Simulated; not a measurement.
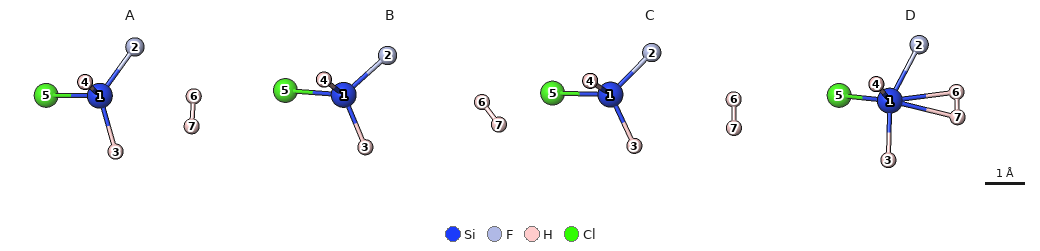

4 geometries from one relaxation of SiH4ClF (started from a transition state, displaced along its imaginary mode), in shuffled order. A ball-and-stick model, seen at a tilt.

The calculation used RKS PBE0-D4/def2-TZVP. (force threshold 0.005 eV/Å; at most 200 steps)

Q: Put them in the order of the run, from the start to the converged end.

A: D, A, C, B. They are steps 0, 3, 6, 21, at +2.145 eV, +0.573 eV, +0.029 eV relative to the last. The largest move after the best rigid fit is that of H7, 1.61 Å. By element the largest moves are H 1.61 Å, Cl 0.91 Å, Si 0.70 Å, F 0.41 Å. Some distances before and after: Si1–H7 1.824 → 4.118 Å, Si1–H6 1.779 → 3.623 Å, Si1–F2 1.692 → 1.591 Å, H6–H7 0.668 → 0.747 Å. Bonds break: Si1–H6 (1.78 → 3.62 Å). Among the angles between lasting bonds that change: F2–Si1–H3 152.6° → 108.3°, F2–Si1–Cl5 93.2° → 108.7°, F2–Si1–H4 94.2° → 108.2°. After 20 accepted moves (21 points after the start) the energy has fallen by 2.145 eV. The largest force component goes from 5.1 to 0.0033 eV/Å. The line search rejected the trial step at point 14 of the run, counted from 0. The forces were under the threshold at step 13 (counted from 0), but the run went on from there.

The PBE0-D4/def2-TZVP run behind this (7 atoms in its input) needed 42 s (wall time) on 2 threads of Arm Neoverse V1. The command was `dft run in.yaml --threads 2 --pin off --events-out ev --progress --plain --max-ram 4352MiB`. The host was shared with other jobs. The program was a development build.
